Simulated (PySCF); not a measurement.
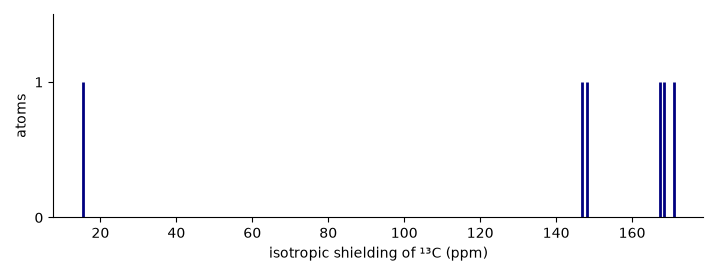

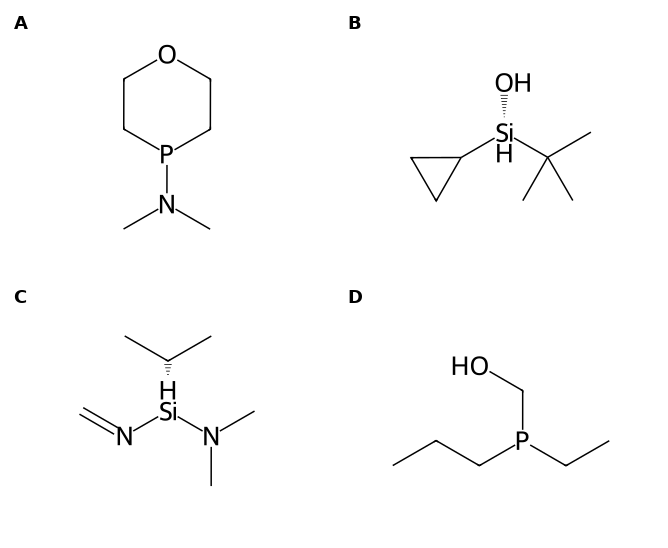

The sticks are computed shieldings of one of the molecules, for one fixed geometry (GFN2-xTB) with near-equal lines merged to their mean. Low shielding means a high chemical shift. Method: GIAO PBE0/pcSseg-1 NMR shielding, non-relativistic, gas phase (PySCF 2.14.0).

**Match the spectrum to a structure.**

C, `C=N[Si@H](C(C)C)N(C)C`. Its 6 C atoms give lines at 15.3, 146.7, 148.0, 167.4, 168.5, 171.0 ppm.

The geometry is semi-empirical. Around P, Si such bond lengths and angles can be off by a tenth of an ångström or more and by several degrees, and values that hang on the shape move with them.

Run times: 4 timed runs behind this (PBE0/pcSseg-1 NMR shielding; inputs of 23 to 25 atoms) needed 42 s to 1.8 min of wall time each, on one thread (processor not recorded).
